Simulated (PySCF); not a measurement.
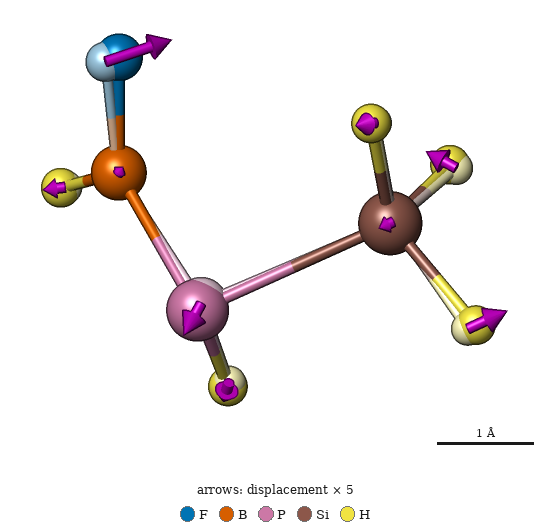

This is a relaxation of BSiPH5F. The starting structure is drawn faded, the final one solid; purple arrows show the displacements, magnified 5 times. The two geometries are superimposed by the best rigid fit.

Style: ball-and-stick. Shown from a free direction.

The start comes from GFN2-xTB.

The calculation used PBE0-D3(BJ)/def2-SVP geometry optimisation, gas phase in PySCF. 

Which element moves most?

Fluorine: up to 0.15 Å, against 0.09 Å for hydrogen.

What did the optimiser do to the structure, and how much energy did it gain?

After 5 geometry steps the energy has fallen by 9.84 kJ/mol. Largest force component: 1 eV/Å at the start, 0.023 eV/Å at the end. The F atom moves most after the best rigid fit: 0.15 Å. By element the largest moves are F 0.15 Å, H 0.09 Å, P 0.08 Å, Si 0.04 Å, B 0.02 Å. Some distances before and after: B–P 1.858 → 1.905 Å, H–P 1.377 → 1.423 Å, B–H 1.174 → 1.210 Å, H–Si 1.461 → 1.491 Å. Among the angles between lasting bonds that change: B–P–Si 103.7° → 99.8°, P–Si–H 104.7° → 108.2°, P–B–H 124.5° → 122.3°. The run took roughly 14 core-seconds on a shared host.
